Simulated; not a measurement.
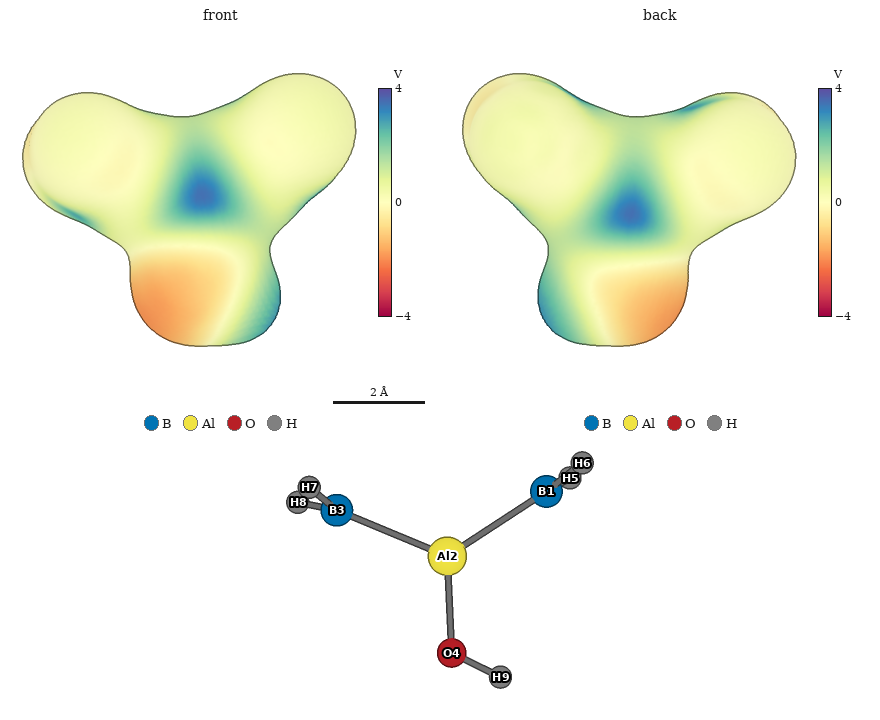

Figure. AlB2H5O. The electrostatic potential painted on the density surface at 0.004 e/bohr³, seen from the front and from behind; the colour scale runs from red (negative) to blue (positive). The bare structure is drawn below in the same view.

Theory: RKS PBE-D4/6-31G*.

```csv
atom,x (Å),y (Å),z (Å)
B,-0.0791,1.8105,-0.6479
Al,0.5402,-0.1313,0.0213
B,-0.8019,-1.6616,0.6881
O,2.2270,-0.5819,0.0519
H,-0.3694,2.0466,-1.7994
H,-0.2181,2.7530,0.0992
H,-1.1586,-1.7676,1.8395
H,-1.3072,-2.4623,-0.0654
H,2.8856,0.0728,-0.2422
```

Q: Where is the surface potential most negative and most positive?

A: The most negative region (about −1.8 V) lies over O4, the most positive (about +3.4 V) over Al2. O4 is a likely acceptor of a hydrogen bond.

Run time: the PBE-D4/6-31G* relaxation behind this (9 atoms in its input) took 53 s (wall time) on one thread of Arm Neoverse V1, with a peak memory of 0.14 GiB. The host was shared, and the program was a development build.
